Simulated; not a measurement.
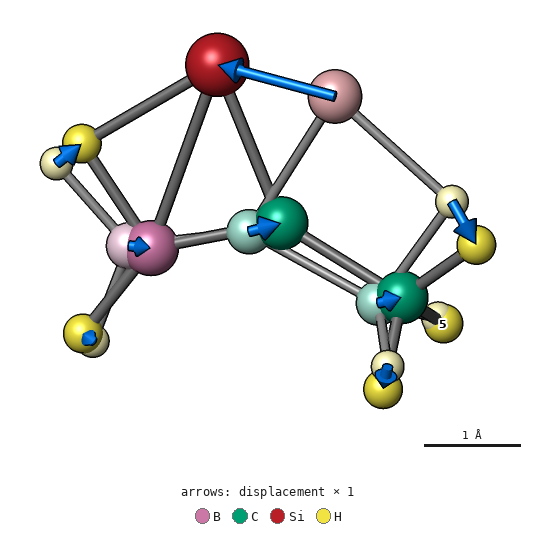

This is a relaxation of C2H5BSi. The starting structure is drawn faded, the final one solid; blue arrows show the displacements, at their true length. The two geometries are superimposed by the best rigid fit.

The picture is a ball-and-stick view, seen at a tilt.



Method: RKS PBE-D4/def2-SVP. Settings: force threshold 0.03 eV/Å; at most 250 steps.

### Describe the change and its energy.

Over 17 accepted moves (18 points after the start) the energy falls by 62.1 kcal/mol. The largest force component goes from 9 to 0.01 eV/Å. The line search rejected the trial step at point 16 of the run, counted from 0. The atom that moves furthest after the best rigid fit is the Si atom (1.35 Å). By element the largest moves are Si 1.35 Å, H 0.53 Å, C 0.37 Å, B 0.24 Å. Some distances before and after: H–Si 1.647 → 3.353 Å, H–Si 3.205 → 1.750 Å, C–Si 2.268 → 3.105 Å, B–Si 2.899 → 2.135 Å. New bonds form: H–Si (3.21 → 1.75 Å). Bonds break: H–Si (1.65 → 3.35 Å). Bond angles that change, for instance: Si–C–C 83.9° → 141.7°, B–C–Si 132.6° → 81.1°, C–B–H 122.2° → 141.7°.

Run time: the run behind this (9 atoms in its input) took 27 s of wall time on 2 threads of Arm Neoverse V2. Command: `dft run in.yaml --threads 2 --pin off --events-out ev --progress --plain --max-ram 4352MiB`. The host was shared, and the program was a development build.
